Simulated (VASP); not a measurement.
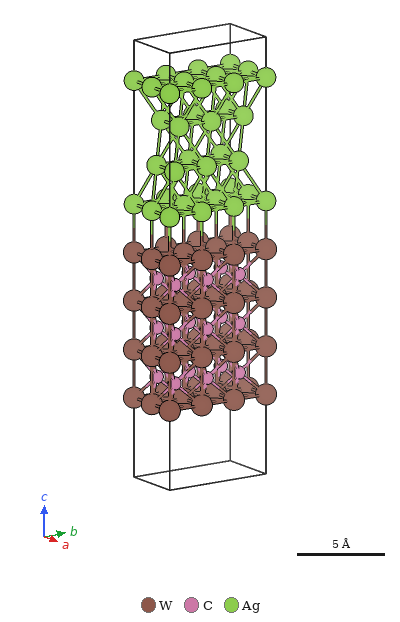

The structure (ball-and-stick view of the 2 × 3 repeat of the cell, with the vacuum cut short, seen slightly off an axis).

Workfunction calculation of Ag$_{4}$W$_{4}$C$_{3}$ (part 1 of 2)

The run: workfunction calculation of Ag$_{4}$W$_{4}$C$_{3}$ (interface cell, 11 atoms in the cell). Method and program: Kohn-Sham DFT of a periodic cell, PBE, VASP PAW PBE potentials, recommended (VASP 6.6.1).

The run did not end well.

## INCAR
```
SYSTEM = Ag4W4C3
ALGO = Normal
DIPOL = 0.5 0.5 0.464
EDIFF = 1E-6
ENCUT = 520
GGA = PE
IDIPOL = 3
ISIF = 2
ISMEAR = 1
KPAR = 4
LASPH = .True.
LCHARG = .True.
LDIPOL = .True.
LELF = .True.
LREAL = .False.
LVACPOTAV = .True.
LVHAR = .True.
LWAVE = .False.
NELM = 60
PREC = Accurate
SIGMA = 0.1
```

## KPOINTS
```
k-points
0
Gamma
  13 13 1
  0 0 0
```

## POSCAR
```
Ag4W4C3                                 
1.0
    1.4613884900      2.5311991400      0.0000000000
   -2.9227769700      0.0000000000      0.0000000000
    0.0000000000      0.0000000000     30.6490871400
  W               C               Ag            
     4     3     4
Selective dynamics
Direct
     0.0000000000000000    0.0000000000000000    0.1957643900000008   F   F   F
     0.0000000000000000    0.0000000000000000    0.2872024049973312   T   T   T
     0.0000000000000000    0.0000000000000000    0.3802279065318124   T   T   T
     0.0000000000000000    0.0000000000000000    0.4719482863240264   T   T   T
     0.6666669999999968    0.3333330000000032    0.2400851652339757   T   T   T
     0.6666669999999968    0.3333330000000032    0.3336923282527353   T   T   T
     0.6666669999999968    0.3333330000000032    0.4274218613404888   T   T   T
     0.0000000000000000    0.0000000000000000    0.5636962674113137   T   T   T
     0.6666669999999968    0.3333330000000032    0.6428276450272571   T   T   T
     0.3333330000000032    0.6666669999999968    0.7208071605684520   T   T   T
     0.0000000000000000    0.0000000000000000    0.7987697332414565   T   T   T
```

Command:
```bash
cat potpaw_PBE.64/W_sv/POTCAR potpaw_PBE.64/C/POTCAR potpaw_PBE.64/Ag/POTCAR > POTCAR
mpirun -np 4 vasp_std > vasp.out
```

## OSZICAR
```
N       E                     dE             d eps       ncg     rms          rms(c)
DAV:   1     0.122356349741E+04    0.12236E+04   -0.62889E+04  3014   0.170E+03
DAV:   2    -0.233082754830E+02   -0.12469E+04   -0.12066E+04  3056   0.492E+02
DAV:   3    -0.970400435886E+02   -0.73732E+02   -0.71775E+02  3524   0.116E+02
DAV:   4    -0.100246727998E+03   -0.32067E+01   -0.31592E+01  3508   0.218E+01
DAV:   5    -0.100374875650E+03   -0.12815E+00   -0.12775E+00  3772   0.432E+00    0.554E+01
DAV:   6    -0.302447281455E+03   -0.20207E+03   -0.14994E+03  4884   0.118E+02    0.115E+02
DAV:   7    -0.795214397212E+03   -0.49277E+03   -0.13009E+04  4662   0.142E+02    0.154E+02
DAV:   8    -0.886712509909E+03   -0.91498E+02   -0.11523E+03  3622   0.105E+02    0.172E+02
DAV:   9    -0.100159850063E+04   -0.11489E+03   -0.74675E+01  3764   0.277E+01    0.170E+02
DAV:  10    -0.711873075741E+03    0.28973E+03   -0.12885E+03  3994   0.866E+01    0.130E+02
DAV:  11    -0.922746664968E+03   -0.21087E+03   -0.33152E+02  3772   0.634E+01    0.122E+02
DAV:  12    -0.386205572449E+03    0.53654E+03   -0.16058E+03  4473   0.114E+02    0.117E+02
DAV:  13    -0.324075940817E+03    0.62130E+02   -0.25219E+02  3316   0.417E+01    0.114E+02
DAV:  14    -0.278961642007E+03    0.45114E+02   -0.24573E+01  3649   0.184E+01    0.109E+02
DAV:  15    -0.346862654421E+03   -0.67901E+02   -0.21759E+02  3923   0.370E+01    0.135E+02
DAV:  16    -0.342394931452E+03    0.44677E+01   -0.95008E+01  3620   0.148E+01    0.126E+02
DAV:  17    -0.156607992854E+03    0.18579E+03   -0.19830E+03  4468   0.640E+01    0.847E+01
DAV:  18    -0.228735023277E+03   -0.72127E+02   -0.26513E+02  3169   0.560E+01    0.872E+01
DAV:  19    -0.240572485852E+03   -0.11837E+02   -0.19862E+01  3422   0.153E+01    0.903E+01
DAV:  20    -0.192279427773E+03    0.48293E+02   -0.13955E+01  3580   0.212E+01    0.857E+01
DAV:  21    -0.156512144687E+03    0.35767E+02   -0.15415E+01  4060   0.159E+01    0.854E+01
DAV:  22    -0.150385743262E+03    0.61264E+01   -0.30404E+00  3414   0.479E+00    0.842E+01
DAV:  23    -0.145148184606E+03    0.52376E+01   -0.25649E+00  3249   0.488E+00    0.831E+01
DAV:  24    -0.149501803427E+03   -0.43536E+01   -0.12215E+02  3798   0.193E+01    0.908E+01
DAV:  25    -0.171226625279E+03   -0.21725E+02   -0.61216E+01  3505   0.127E+01    0.981E+01
DAV:  26    -0.160944028882E+03    0.10283E+02   -0.10216E+03  4239   0.600E+01    0.787E+01
DAV:  27    -0.161338728198E+03   -0.39470E+00   -0.12011E+02  3507   0.459E+01    0.734E+01
DAV:  28    -0.219613410121E+03   -0.58275E+02   -0.64415E+01  3635   0.267E+01    0.899E+01
DAV:  29    -0.213421421515E+03    0.61920E+01    0.31115E+01  3750   0.107E+01    0.881E+01
DAV:  30    -0.268742951055E+03   -0.55322E+02   -0.57932E+01  3705   0.213E+01    0.117E+02
DAV:  31    -0.285069992043E+03   -0.16327E+02    0.17492E+01  3713   0.115E+01    0.124E+02
DAV:  32    -0.300939721175E+03   -0.15870E+02    0.27382E+01  3625   0.156E+01    0.133E+02
DAV:  33    -0.343688632087E+03   -0.42749E+02    0.58691E+00  4105   0.157E+01    0.153E+02
DAV:  34    -0.342904135100E+03    0.78450E+00    0.13779E+01  3948   0.648E+00    0.154E+02
DAV:  35    -0.325195328463E+03    0.17709E+02    0.33237E+00  3742   0.814E+00    0.146E+02
DAV:  36    -0.478657354101E+03   -0.15346E+03   -0.14339E+02  3943   0.353E+01    0.207E+02
DAV:  37    -0.485981153524E+03   -0.73238E+01    0.19804E+01  4113   0.129E+01    0.214E+02
DAV:  38    -0.477002142006E+03    0.89790E+01    0.24541E+01  4241   0.960E+00    0.214E+02
DAV:  39    -0.474326168311E+03    0.26760E+01    0.30100E+01  3961   0.628E+00    0.212E+02
DAV:  40    -0.494517749943E+03   -0.20192E+02    0.13918E+01  3601   0.731E+00    0.219E+02
DAV:  41    -0.510656701476E+03   -0.16139E+02   -0.73629E+01  4033   0.467E+00    0.220E+02
DAV:  42    -0.468350435715E+03    0.42306E+02   -0.28429E+01  3633   0.807E+00    0.205E+02
DAV:  43    -0.530289577070E+03   -0.61939E+02   -0.16198E+00  4228   0.108E+01    0.224E+02
DAV:  44    -0.545158070121E+03   -0.14868E+02    0.97741E+00  3553   0.962E+00    0.211E+02
DAV:  45    -0.643654690991E+03   -0.98497E+02   -0.47190E+01  3662   0.390E+01    0.210E+02
DAV:  46    -0.721520567062E+03   -0.77866E+02    0.43763E+01  4033   0.192E+01    0.307E+02
DAV:  47    -0.629721463836E+03    0.91799E+02   -0.36699E+00  3407   0.151E+01    0.266E+02
DAV:  48    -0.580136955236E+03    0.49585E+02   -0.11852E+03  3797   0.208E+01    0.251E+02
DAV:  49    -0.985917038551E+03   -0.40578E+03   -0.50094E+03  3953   0.379E+01    0.224E+02
DAV:  50    -0.115691343301E+05   -0.10583E+05   -0.11157E+05  4518   0.402E+01    0.220E+02
DAV:  51    -0.522305862580E+03    0.11047E+05   -0.39362E+03  4110   0.148E+02    0.114E+02
DAV:  52    -0.514940782671E+03    0.73651E+01   -0.13926E+03  4238   0.844E+01    0.807E+01
DAV:  53    -0.744457822254E+03   -0.22952E+03   -0.59344E+03  4398   0.473E+01    0.725E+01
DAV:  54    -0.902785304391E+03   -0.15833E+03   -0.79981E+03  4284   0.475E+01    0.578E+01
DAV:  55    -0.286771382300E+04   -0.19649E+04   -0.27383E+04  4244   0.642E+01    0.533E+01
DAV:  56    -0.215895602261E+04    0.70876E+03   -0.20944E+04  3913   0.743E+01    0.520E+01
DAV:  57    -0.988018822246E+05   -0.96643E+05   -0.98704E+05  3987   0.604E+01    0.596E+01
DAV:  58    -0.903603234723E+04    0.89766E+05   -0.89620E+04  4011   0.573E+01    0.519E+01
DAV:  59    -0.462659450506E+03    0.85734E+04   -0.32296E+03  4238   0.489E+01    0.489E+01
DAV:  60    -0.384401935064E+04   -0.33814E+04   -0.10594E+04  3780   0.578E+01
   1 F= -.38440194E+04 E0= -.38440177E+04  d E =-.509346E-02
```

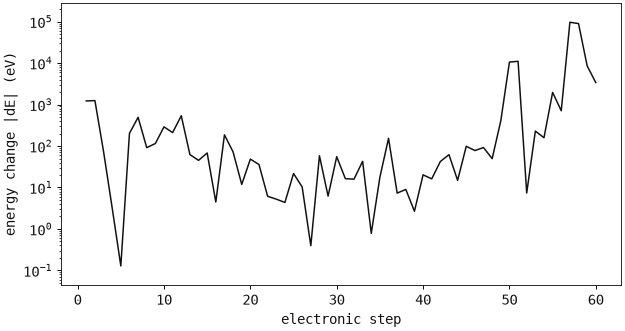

Convergence of the self-consistent field: energy change |dE| against the electronic step. It takes 60 electronic steps. The density is held fixed in the first few steps, and dE rises again when its update begins.

## Parts of OUTCAR
```
SYSTEM = Ag4W4C3
   EDIFF = 1E-6
   ENCUT = 520
   GGA = PE
   ISIF = 2
   ISMEAR = 1
   LASPH = .True.
   LREAL = .False.
   NELM = 60
   PREC = Accurate

 ion  position               nearest neighbor table
   1  0.000  0.000  0.196-   5 2.17   5 2.17   5 2.17   2 2.80
   2  0.000  0.000  0.287-   6 2.21   6 2.21   6 2.21   5 2.22   5 2.22   5 2.22   1 2.80   3 2.85

   3  0.000  0.000  0.380-   6 2.21   6 2.21   6 2.21   7 2.22   7 2.22   7 2.22   4 2.81   2 2.85

   4  0.000  0.000  0.472-   7 2.17   7 2.17   7 2.17   3 2.81   8 2.81
   5  0.667  0.333  0.240-   1 2.17   1 2.17   1 2.17   2 2.22   2 2.22   2 2.22
   6  0.667  0.333  0.334-   2 2.21   2 2.21   2 2.21   3 2.21   3 2.21   3 2.21
   7  0.667  0.333  0.427-   4 2.17   4 2.17   4 2.17   3 2.22   3 2.22   3 2.22
   8  0.000  0.000  0.564-   4 2.81   9 2.95   9 2.95   9 2.95
   9  0.667  0.333  0.643-  10 2.93  10 2.93  10 2.93   8 2.95   8 2.95   8 2.95
  10  0.333  0.667  0.721-  11 2.93  11 2.93  11 2.93   9 2.93   9 2.93   9 2.93
  11  0.000  0.000  0.799-  10 2.93  10 2.93  10 2.93

  LATTYP: Found a hexagonal cell.
 ALAT       =     2.9227770023
 C/A-ratio  =    10.4862899620

  Lattice vectors:

 A1 = (   1.4613884900,   2.5311991400,   0.0000000000)
 A2 = (  -2.9227769700,   0.0000000000,   0.0000000000)
 A3 = (   0.0000000000,   0.0000000000,  30.6490871400)

Analysis of symmetry for initial positions (statically):
=====================================================================
 Subroutine PRICEL returns:
 Original cell was already a primitive cell.

 Routine SETGRP: Setting up the symmetry group for a
 hexagonal supercell.

 Subroutine GETGRP returns: Found  6 space group operations
 (whereof  6 operations were pure point group operations)
 out of a pool of 24 trial point group operations.

The static configuration has the point symmetry C_3v.

Analysis of symmetry for dynamics (positions and initial velocities):
=====================================================================
 Subroutine PRICEL returns:
 Original cell was already a primitive cell.

 Routine SETGRP: Setting up the symmetry group for a
 hexagonal supercell.

 Subroutine GETGRP returns: Found  6 space group operations
 (whereof  6 operations were pure point group operations)
 out of a pool of 24 trial point group operations.

The dynamic configuration has the point symmetry C_3v.

Analysis of constrained symmetry for selective dynamics:
=====================================================================
 Subroutine PRICEL returns:
 Original cell was already a primitive cell.

 Routine SETGRP: Setting up the symmetry group for a
 hexagonal supercell.

 Subroutine GETGRP returns: Found  6 space group operations
 (whereof  6 operations were pure point group operations)
 out of a pool of 24 trial point group operations.

The constrained configuration has the point symmetry C_3v.

 Subroutine INISYM returns: Found  6 space group operations
 (whereof  6 operations are pure point group operations),
 and found     1 'primitive' translations

----------------------------------------------------------------------------------------

                                     Primitive cell

  volume of cell :     226.7459

  direct lattice vectors                    reciprocal lattice vectors
     1.461388490  2.531199140  0.000000000     0.000000000  0.395069666  0.000000000
    -2.922776970  0.000000000  0.000000000    -0.342140372  0.197534834  0.000000000
     0.000000000  0.000000000 30.649087140     0.000000000  0.000000000  0.032627399

  length of vectors
     2.922777002  2.922776970 30.649087140     0.395069666  0.395069671  0.032627399

  position of ions in fractional coordinates (direct lattice)
     0.000000000  0.000000000  0.195764390
     0.000000000  0.000000000  0.287202405
     0.000000000  0.000000000  0.380227907
     0.000000000  0.000000000  0.471948286
     0.666667000  0.333333000  0.240085165
     0.666667000  0.333333000  0.333692328
     0.666667000  0.333333000  0.427421861
     0.000000000  0.000000000  0.563696267
     0.666667000  0.333333000  0.642827645
     0.333333000  0.666667000  0.720807161
     0.000000000  0.000000000  0.798769733

  ion indices of the primitive-cell ions
   primitive index   ion index
                 1           1
                 2           2
                 3           3
                 4           4
                 5           5
                 6           6
                 7           7
                 8           8
                 9           9
                10          10
                11          11

----------------------------------------------------------------------------------------

 KPOINTS: k-points

Automatic generation of k-mesh.
 Grid dimensions read from file:
 generate k-points for:   13   13    1

 Generating k-lattice:

  Cartesian coordinates                     Fractional coordinates (reciprocal lattice)
     0.000000000  0.030389974  0.000000000     0.076923077  0.000000000  0.000000000
    -0.026318490  0.015194987  0.000000000     0.000000000  0.076923077  0.000000000
     0.000000000  0.000000000  0.032627399     0.000000000  0.000000000  1.000000000

  Length of vectors
     0.030389974  0.030389975  0.032627399

  Shift w.r.t. Gamma in fractional coordinates (k-lattice)
     0.000000000  0.000000000  0.000000000

 Subroutine IBZKPT returns following result:
 ===========================================

 Found     21 irreducible k-points:

 Following reciprocal coordinates:
            Coordinates               Weight
  0.000000  0.000000  0.000000      1.000000
  0.076923  0.000000  0.000000      6.000000
  0.153846  0.000000  0.000000      6.000000
  0.230769  0.000000  0.000000      6.000000
  0.307692  0.000000  0.000000      6.000000
  0.384615  0.000000  0.000000      6.000000
  0.461538  0.000000  0.000000      6.000000
  0.076923  0.076923  0.000000      6.000000
  0.153846  0.076923  0.000000     12.000000
  0.230769  0.076923  0.000000     12.000000
  0.307692  0.076923  0.000000     12.000000
  0.384615  0.076923  0.000000     12.000000
  0.461538  0.076923  0.000000      6.000000
  0.153846  0.153846  0.000000      6.000000
  0.230769  0.153846  0.000000     12.000000
  0.307692  0.153846  0.000000     12.000000
  0.384615  0.153846  0.000000     12.000000
  0.230769  0.230769  0.000000      6.000000
  0.307692  0.230769  0.000000     12.000000
  0.384615  0.230769  0.000000      6.000000
  0.307692  0.307692  0.000000      6.000000
   k-points           NKPTS =     21   k-points in BZ     NKDIM =     21   number of bands    NBANDS=     67
   number of dos      NEDOS =    301   number of ions     NIONS =     11
   total plane-waves  NPLWV = 138240
   dimension x,y,z NGX =    24 NGY =   24 NGZ =  240
   dimension x,y,z NGXF=    48 NGYF=   48 NGZF=  480
   ions per type =               4   3   4
   NGX,Y,Z   is equivalent  to a cutoff of  13.65, 13.65, 13.02 a.u.
   NGXF,Y,Z  is equivalent  to a cutoff of  27.30, 27.30, 26.04 a.u.
 SYSTEM =  Ag4W4C3
   PREC   = accura    normal or accurate (medium, high low for compatibility)
   ISTART =      0    job   : 0-new  1-cont  2-samecut
   ICHARG =      2    charge: 1-file 2-atom 10-const
   ISPIN  =      1    spin polarized calculation?
   LNONCOLLINEAR =      F non collinear calculations
   LSORBIT =      F    spin-orbit coupling
   LASPH  =      T    aspherical Exc in radial PAW
   ENCUT  =  520.0 eV  38.22 Ry    6.18 a.u.   5.43  5.43 56.99*2*pi/ulx,y,z
   NELM   =     60;   NELMIN=  2; NELMDL= -5     # of ELM steps
   EDIFF  = 0.1E-05   stopping-criterion for ELM
   LREAL  =      F    real-space projection
   EDIFFG = 0.1E-04   stopping-criterion for IOM
   NSW    =      0    number of steps for IOM
   IBRION =     -1    ionic relax: 0-MD 1-quasi-New 2-CG
   NFREE  =      0    steps in history (QN), initial steepest desc. (CG)
   ISIF   =      2    stress and relaxation
   ISYM   =      2    0-nonsym 1-usesym 2-fastsym
   POTIM  = 0.5000    time-step for ionic-motion
   TEBEG  =    0.0;   TEEND  =   0.0 temperature during run
   PSTRESS=    0.0 pullay stress
   NELECT =     112.0000    total number of electrons
   NUPDOWN=      -1.0000    fix difference up-down
   EMIN   =  10.00;   EMAX   =-10.00  energy-range for DOS
   EFERMI =   0.00;   METHOD = LEGACY
   ISMEAR =     1;   SIGMA  =   0.10  broadening in eV -4-tet -1-fermi 0-gaus
   EFERMI_NEDOS =   21; number of points for ismear=-14 and -15
   IALGO  =     38    algorithm
   IMIX   =      4    mixing-type and parameters
     AMIX     =   0.40;   BMIX     =  1.00
     AMIX_MAG =   1.60;   BMIX_MAG =  1.00
  volume/ion in A,a.u.               =      20.61       139.11
  Fermi-wavevector in a.u.,A,eV,Ry     =   1.294099  2.445493 22.785588  1.674693
  Thomas-Fermi vector in A             =   2.425704
   LORBIT       =      0    0 simple, 1 ext, 2 COOP (PROOUT), +10 PAW based schemes
   GGA     = PE    functional components
   LHFCALC =     F    Hartree Fock is set to
   AEXX    =    0.0000 exact exchange contribution
   IVDW    =     0    specifies the selected vdW correction
   LEPSILON=     F    determine dielectric tensor
   LRPA    =     F    only Hartree local field effects (RPA)
 non-spin polarized calculation
 Methfessel and Paxton  Order N= 1 SIGMA  =   0.10
  energy-cutoff  :      520.00
  volume of cell :      226.75
 maximum number of plane-waves:      6215
 NGX is ok and might be reduce to    24
   NGX = 11   NGY = 11   NGZ =113

 dipolmoment           0.000000      0.000000      0.932760 electrons x Angstroem

 number of electron     112.0186275 magnetization

 dipolmoment           0.000000      0.000000     -2.343478 electrons x Angstroem
```

Cost: the VASP run behind this lasted 6 min of wall time on 4 MPI ranks of AMD EPYC 9R45 (Zen 5). The host was shared with other jobs.
